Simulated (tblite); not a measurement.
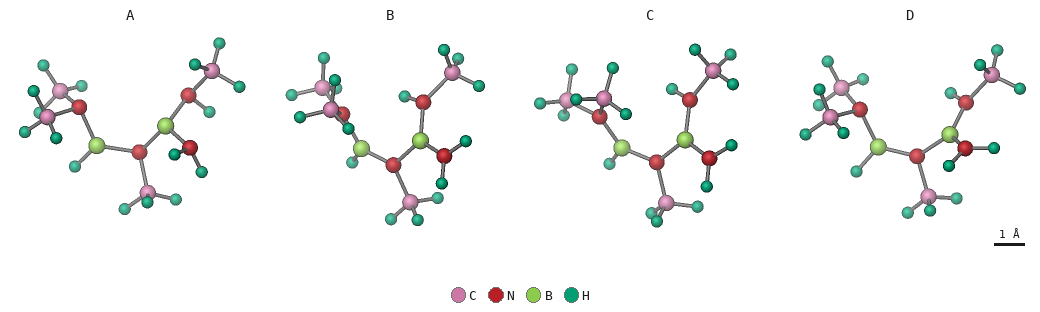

4 geometries from one relaxation of C4H16B2N4, in shuffled order. A ball-and-stick model, seen face on.

These are results of GFN2-xTB geometry optimisation, gas phase in tblite 0.8.0, not measurements. 

Order the frames from highest to lowest energy.

Answer. A, D, B, C. They are steps 0, 25, 74, 182, at +3.939 eV, +1.013 eV, +0.416 eV relative to the last. Over 182 geometry steps the energy falls by 3.939 eV. The atom that moves furthest after the best rigid fit is an H atom (2.29 Å). By element the largest moves are H 2.29 Å, C 1.42 Å, N 0.90 Å, B 0.61 Å. Some distances before and after: B–N 1.538 → 1.415 Å, B–N 1.513 → 1.413 Å, B–N 1.536 → 1.454 Å, B–N 1.499 → 1.424 Å. Among the angles between lasting bonds that change: C–N–B 110.3° → 129.9°, B–N–C 106.8° → 126.1°, B–N–C 104.4° → 122.3°.

The GFN2-xTB geometry optimisation behind this (26 atoms in its input) needed 2.9 s (wall time) on one thread of Arm Neoverse N1, with a peak memory of 0.19 GiB. The host was shared, so the time is rough.
